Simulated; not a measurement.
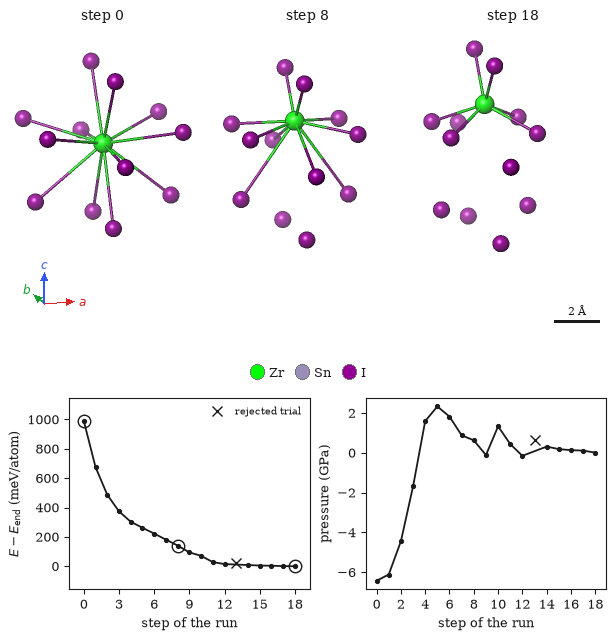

Frames of a relaxation of crystalline ZrSnI₆ (built on the LaYMg6-38 type type), marked on the history of the run. Style: ball-and-stick. Shown: the atoms within 4.2 Å of the atom that moves most (axes of the conventional cell (2 times the calculation's cell)), slightly off an axis. Lengths and directions refer to the drawn axes.

All numbers below come from an electronic-structure code, DFT, PBEsol, plane waves, PAW.

The input:
```yaml
crystal:
  lattice:
    - [6.24990498, 0.0, 0.0]
    - [0.0, 4.19244197, 6.80576798]
    - [0.0, -4.19244197, 6.80576798]
  atoms:
    - { symbol: Zr, position: [0.5, 0.599439, 0.599439] }
    - { symbol: Sn, position: [0.0, 0.901957, 0.901957] }
    - { symbol: I, position: [0.0, 0.934775, 0.384984] }
    - { symbol: I, position: [0.0, 0.384984, 0.934775] }
    - { symbol: I, position: [0.0, 0.413856, 0.413856] }
    - { symbol: I, position: [0.5, 0.570226, 0.113246] }
    - { symbol: I, position: [0.5, 0.113246, 0.570226] }
    - { symbol: I, position: [0.5, 0.081518, 0.081518] }
kpoints:
  mp_grid: { grid: [4, 4, 4] }
hamiltonian:
  xc: pbesol
scf:
  occupations: { method: fermi_dirac, width: 0.03 }
relax:
  f_tol: 0.01
  cell: {}
  max_steps: 120
output:
  write_density: true
  write_potential: true
  elf: true
  volumetric_format: npy
```

Command:
```bash
dft run input.yaml --threads 4 --pin off --max-ram 4608MiB --backend cpu --events-out ev --progress --plain --runs-dir out
```

What happens along the run?

Answer. The run was cut off at its time limit before the relaxation converged, so the last structure is only a point on the way. The atom that moves furthest relative to the cell is Zr1 (1.48 Å along +c). By element the largest moves are Zr 1.48 Å, I 1.06 Å, Sn 0.46 Å. Cell: a 6.250 → 3.984 Å (−36.3 %), b 8.385 → 9.903 Å (+18.1 %), c 13.612 → 15.798 Å (+16.1 %). Volume −12.6 %. Near-neighbour distances that change, for instance: Zr1–I6 3.997 → 6.517 Å, Zr1–I6 (another image) 4.007 → 2.859 Å, Zr1–I5 4.018 → 5.136 Å, Zr1–I8 4.200 → 5.290 Å. The space group stays Amm2 (No. 38). After 17 accepted moves (18 points after the start) the energy has fallen by 990 meV per atom. The largest force component goes from 1.2 to 0.044 eV/Å. The pressure goes from −6.43 to 0.01 GPa. The line search rejected the trial step at point 13 of the run, counted from 0. From step 0 to 8: Zr1 moves most (1.04 Å), volume −20.2 %, energy −849 meV per atom. From step 8 to 18: I5 moves most (0.53 Å), volume +9.5 %, energy −141 meV per atom.

```
step  E − E(0), meV/atom  largest force component, eV/Å  pressure, GPa  volume, Å³/atom      note
   0                0.00                         1.1730          -6.43           44.582          
   1             -314.01                         0.9929          -6.11           39.131          
   2             -502.85                         0.6435          -4.44           35.288          
   3             -615.59                         0.6362          -1.69           32.521          
   4             -686.65                         0.8834           1.59           31.043          
   5             -727.59                         0.7320           2.33           31.354          
   6             -767.29                         0.4672           1.82           32.549          
   7             -808.17                         0.3890           0.88           34.231          
   8             -848.59                         0.3536           0.63           35.578          
   9             -895.24                         0.4908          -0.11           36.996          
  10             -918.77                         1.4558           1.33           37.424          
  11             -961.48                         0.2914           0.44           38.057          
  12             -974.87                         0.4659          -0.15           38.758          
  13             -970.93                         0.6579           0.65           39.264  rejected
  14             -981.43                         0.2042           0.32           38.697          
  15             -984.98                         0.0680           0.19           39.105          
  16             -986.24                         0.1740           0.14           39.500          
  17             -988.86                         0.0763           0.11           39.165          
  18             -989.70                         0.0436           0.01           38.954
```

The PBEsol relaxation behind this (8 atoms in its input) was stopped at its time limit after 5.7 min of wall time on 4 threads of Arm Neoverse V1, with a peak memory of 1.2 GiB. The host was shared with other jobs. The program was a development build.
